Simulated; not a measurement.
# Single-point calculation of Sr

- system: Sr (Fm-3m, 1 atom in the cell)
- method: DFT, PBEsol, all-electron LAPW, scalar-relativistic, no spin polarisation

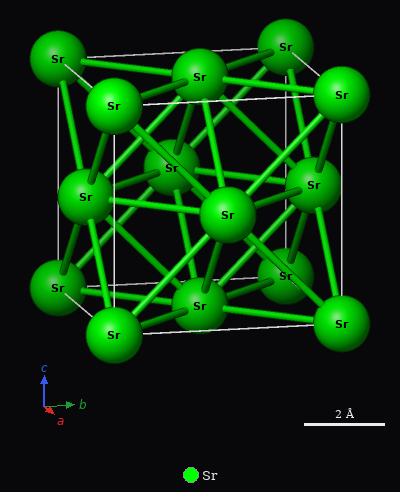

Fig. 1: The structure (ball-and-stick view of the cell 4 times as large as that of the calculation, set on its symmetry axes, seen slightly off an axis).

Key numbers:

- outcome: converged
- space group (tolerance 0.01 Å): Fm-3m (225)
- electrons in bands (core shells apart): 20
- free energy: −86467.1193 eV
- Fermi energy: 6.349 eV
- pressure: −0.01 GPa
- largest force (length of the vector): under 0.001 eV/Å
- hardware: 1 thread of Intel Xeon (Sapphire Rapids), 192 GiB of memory available, shared host
- wall time: 6.9 s
- peak memory: 0.29 GiB

Input file:
```yaml
crystal:
  lattice:
    - [0.0, 2.9617037608, 2.9617037608]
    - [2.9617037608, 0.0, 2.9617037608]
    - [2.9617037608, 2.9617037608, 0.0]
  atoms:
    - { symbol: Sr, position: [0.0, 0.0, 0.0] }
kpoints:
  mp_grid: { grid: [14, 14, 14] }
scf:
  occupations: { method: fermi_dirac, width: 0.05 }
hamiltonian:
  xc: pbesol
  pseudopotentials: { kind: all_electron, lapw: { basis_error: 0.0005 } }
output:
  forces: true
  stress: true
  eigenvalues: true
```

Launched with:
```bash
dft run input.yaml --threads 1 --pin off --max-ram 3072MiB --backend cpu --events-out ev --progress --plain --runs-dir out
```

Log:
```
LAPW: plane waves up to 4.641 Å⁻¹, error target 5.0e-4 eV per atom; small_component_spin mean_spin; Sr in spheres of 2.094 Å, 20 of its electrons in bands, Dirac shells [] (how accurate: hamiltonian.pseudopotentials.lapw.basis_error, Limitations)
Engine: dft, x86_64-unknown-linux-gnu
Pseudopotentials: kind: all_electron
Pseudopotential: Sr, LAPW, valence charge 20, lapw/all_electron/scalar/gaussian/Sr, Koelling and Harmon's equation, gaussian nucleus
Functional definition: PBEsol
  exchange = pbesol_x
  correlation = pbesol_c
Crystal: 1 atoms, lattice volume = 51.958 Å³
Basis set: ecut = 82.07561810668723 eV, 89 PW (Γ), exchange–correlation at level 2
Bands: 14, of which v1, the nominal top of the filled ones, is band 10 counted from 1 (9 counted from 0)
Symmetry: 48 space group operations
Space group: Fm-3m (ITA 225), of the structure as read, at distance tolerance 3.7e-5 Å
k-points: 104 of 2744
Non-local potential: Sr, projectors of the file, none
Initial density: superposition of atomic densities (chi_scale 0.1, normalization cell)
Initial wavefunctions: plane waves of lowest kinetic energy (no species holds an atomic orbital)
Functional: x = pbesol(κ = 0.804, μ = 0.12345679012345678), c = pbesol(β = 0.046)
iter 1 solved again at ethr=7.04e-5 eV; its pass at ethr=1.00e-1 eV (dr2=1.41e-2 eV) is discarded
SCF iter   1: F=—  HF=-86467.116595 eV  |F-HF|=—  |Δ(HF+E_count)|=         —  Δρ=3.50e-3  dr2=1.41e-2  ethr=7.04e-5  ⟨swp⟩=3.3  Hψ=9552  notcnv=0
preconditioner: auto → Kerker (q_TF=auto, 2.327 Å⁻¹)  [metal: Δε(μ)=0.013 eV  Ē_g=3.596 eV  σ=0.050 eV  W_gap=0.07  n_scr=14 (ndim 8)  ℏωp=7.3 eV  f_vac=0.000  D(μ)=1.12/eV (n_scr^D=8)]
SCF iter   2: F=—  HF=-86467.118772 eV  |F-HF|=—  |Δ(HF+E_count)|=   2.18e-3  Δρ=2.72e-3  dr2=8.77e-3  ethr=7.03e-5  ⟨swp⟩=2.0  Hψ=4520  notcnv=0
SCF iter   3: F=—  HF=-86467.119361 eV  |F-HF|=—  |Δ(HF+E_count)|=   5.88e-4  Δρ=8.69e-4  dr2=9.98e-4  ethr=4.39e-5  ⟨swp⟩=2.0  Hψ=4427  notcnv=0
iter 4 solved again at ethr=2.49e-7 eV; its pass at ethr=4.99e-6 eV (dr2=4.97e-5 eV) is discarded
SCF iter   4: F=—  HF=-86467.119334 eV  |F-HF|=—  |Δ(HF+E_count)|=   2.70e-5  Δρ=2.03e-4  dr2=4.97e-5  ethr=2.49e-7  ⟨swp⟩=2.0  Hψ=7482  notcnv=0
SCF iter   5: F=—  HF=-86467.119260 eV  |F-HF|=—  |Δ(HF+E_count)|=   7.38e-5  Δρ=1.08e-4  dr2=1.10e-5  ethr=2.49e-7  ⟨swp⟩=2.0  Hψ=4521  notcnv=0
SCF iter   6: F=—  HF=-86467.119260 eV  |F-HF|=—  |Δ(HF+E_count)|=   7.28e-8  Δρ=4.99e-5  dr2=2.55e-6  ethr=5.48e-8  ⟨swp⟩=2.0  Hψ=4521  notcnv=0
SCF iter   7: F=-86467.119260 eV  HF=-86467.119260 eV  |F-HF|=2.04e-8  |Δ(HF+E_count)|=   8.63e-8  Δρ=9.23e-6  dr2=6.12e-8  ethr=1.27e-8  ⟨swp⟩=2.0  Hψ=4521  notcnv=0
SCF 1 converged in 7 iterations: F = -86467.119260 eV  dr2 = 6.12e-8
```

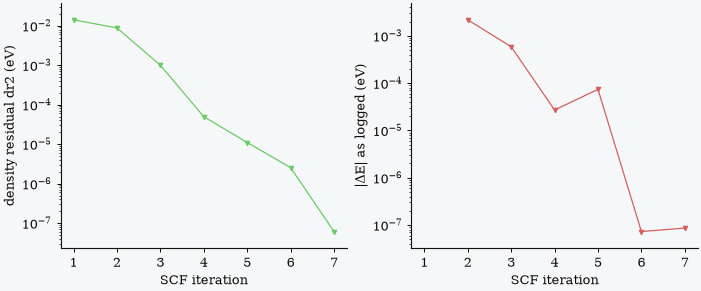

Fig. 2: Convergence of the self-consistent field: density residual dr2 and size of the energy change against the SCF iteration. The residual falls at every step.

```
SCF converged after 7 iterations
Free energy (F): -86467.119260 eV
Harris-Foulkes:  -86467.119260 eV  (|F-HF|=2.04e-8)
Internal energy: -86467.109553 eV  (E = F + TS)
E sigma→0 (E₀):  -86467.114406 eV
Entropy (-TS):   -0.009707 eV (-9.707 meV/atom)
Fermi energy:    6.349186 eV
--- Per-component energies (eV) ---
  E_band       = -1293.394887
  E_kinetic    = 89025.185410
  E_xc         = -2809.153857
  E_electrostatic = -172683.141106  (all electrons and nuclei)
  E_smearing   = -0.009707  (= −TS)
  E_closure    = 0.000000  (closes the sum)
  E_atoms      = -86465.300749  (free atoms, spherical and without spin; not in F)
  Σ components = -86467.119260   (vs F -86467.119260, Δ=0.00e0)
  Basis errors (estimates in eV, not in F): energy 1.4e-4 per atom: plane waves 1.3e-4 (6.5e-5 summed), levels above the bands 7.5e-35, relativity 1.6e-8, radial functions 6.2e-6, core shells 2.0e-9; eigenvalues (radial functions only) 7.3e-7; not estimated: angular momenta, meshes, grids; target (lapw.basis_error) 5.0e-4; muffin-tin radii Sr 2.094 Å
--- Forces (eV/Å), atoms counted from 1 ---
  atom   1  Sr    -0.00000000     0.00000000     0.00000000
  max |Σ_I F_I| component: 3.39e-32 eV/Å
--- Stress (GPa, compression-positive) ---
       -0.005647       0.000000      -0.000000
        0.000000      -0.005647       0.000000
       -0.000000       0.000000      -0.005647
  P = ⅓ Tr σ = -0.0056 GPa (-0.056 kbar)
--- Band table (eV; the first three rows and the last of 104) ---
  k-point 0: bands = ["-117.0983", "-117.0983", "-117.0983", "-117.0966", "-117.0966", "-30.0811", "-11.9708", "-11.9708", "-11.9708", "2.5853", "8.7277", "8.7277", "8.7277", "10.2971"]
  k-point 1: bands = ["-117.0983", "-117.0983", "-117.0983", "-117.0966", "-117.0966", "-30.0802", "-11.9833", "-11.9725", "-11.9725", "2.6725", "8.5885", "8.7698", "8.7698", "10.2375"]
  k-point 2: bands = ["-117.0983", "-117.0983", "-117.0983", "-117.0966", "-117.0966", "-30.0776", "-12.0181", "-11.9771", "-11.9771", "2.9275", "8.2448", "8.8653", "8.8653", "10.1266"]
  k-point 103: bands = ["-117.0983", "-117.0983", "-117.0983", "-117.0966", "-117.0966", "-30.0565", "-12.1456", "-12.1143", "-12.0615", "6.3111", "6.8949", "7.0849", "8.7952", "11.7517"]
```
